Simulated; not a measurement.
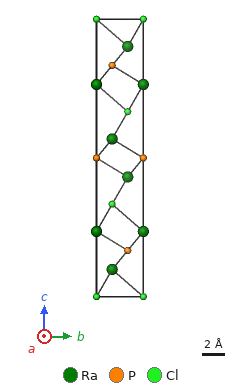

Solid Ra2PCl (built on the Ba2PCl-type type) (coarse preliminary run), before the relaxation. The picture is a ball-and-stick view of the conventional cell (3 times the calculation's cell), seen along the a axis. Lengths and directions refer to the drawn axes.

Case: volume 44.580 Å^3/atom.

Level of theory: DFT PBE, scalar-relativistic, plane waves, PAW.

The input:
```yaml
crystal:
  lattice:
    - [2.4683498824, 1.425102469, 8.448852644]
    - [-2.4683498824, 1.425102469, 8.448852644]
    - [0.0, -2.850204938, 8.448852644]
  atoms:
    - { symbol: Ra, position: [0.2351267564, 0.2351267564, 0.2351267564] }
    - { symbol: Ra, position: [0.7648732436, 0.7648732436, 0.7648732436] }
    - { symbol: P, position: [0.5, 0.5, 0.5] }
    - { symbol: Cl, position: [0.0, 0.0, 0.0] }
basis:
  ecutwfc: 600
  ecutrho_ratio: 5
kpoints:
  mp_grid: { grid: [4, 4, 4] }
hamiltonian:
  xc: pbe
scf:
  occupations: { method: gaussian, width: 0.05 }
output:
  forces: true
  stress: true
  eigenvalues: true
relax:
  f_tol: 0.04
  max_steps: 40
  cell: { stress_tol: 0.4, fix: [volume] }
```

Command:
```bash
dft run input.yaml --threads 2 --pin off --max-ram 3072MiB --backend cpu --events-out ev --progress --plain --runs-dir out
```

Q: Where does the relaxation end?

A: The energy falls by 2.0 meV per atom in 2 accepted moves (3 points after the start). Largest force component: 0.2 eV/Å at the start, 0.0025 eV/Å at the end. The pressure goes from −1.96 to −2.22 GPa. The SCF was repeated once at an unchanged geometry on a basis and grid sized afresh for the cell, which shifted the energy by less than 0.05 meV per atom at most. The largest moves relative to the cell, 0.037 Å, are those of Ra1 and Ra2. Ra2 goes along −c. Cl and P stay in place. The drawn cell changes at constant volume: a = b 4.937 → 4.947 Å (+0.2 %), c 25.347 → 25.237 Å (−0.4 %). Some distances before and after: Ra1–Cl4 3.784 → 3.757 Å, Ra1–P3 3.337 → 3.358 Å. The space group stays R-3m (No. 166).

History of the run:

| step | E − E(0), meV/atom | largest force component, eV/Å | pressure, GPa | note |
| --- | --- | --- | --- | --- |
| 0 | 0.00 | 0.1977 | -1.96 |  |
| 1 | -0.92 | 0.1238 | -2.35 |  |
| 2 | -2.03 | 0.0025 | -2.22 |  |
| 3 | -2.02 | 0.0025 | -2.22 | same geometry, new basis |

Final geometry:

```
CELL_PARAMETERS angstrom
2.47368 1.42818 8.41247
-2.47368 1.42818 8.41247
0.00000 -2.85636 8.41247
ATOMIC_POSITIONS crystal
Ra 0.23660 0.23660 0.23660
Ra 0.76340 0.76340 0.76340
P 0.50000 0.50000 0.50000
Cl 0.00000 0.00000 0.00000
```

Timing: the PBE fixed-volume relaxation behind this (4 atoms in its input) needed 23 s of wall time on 2 threads of Arm Neoverse V1, with a peak memory of 0.84 GiB. The host was shared, and the program was a development build.
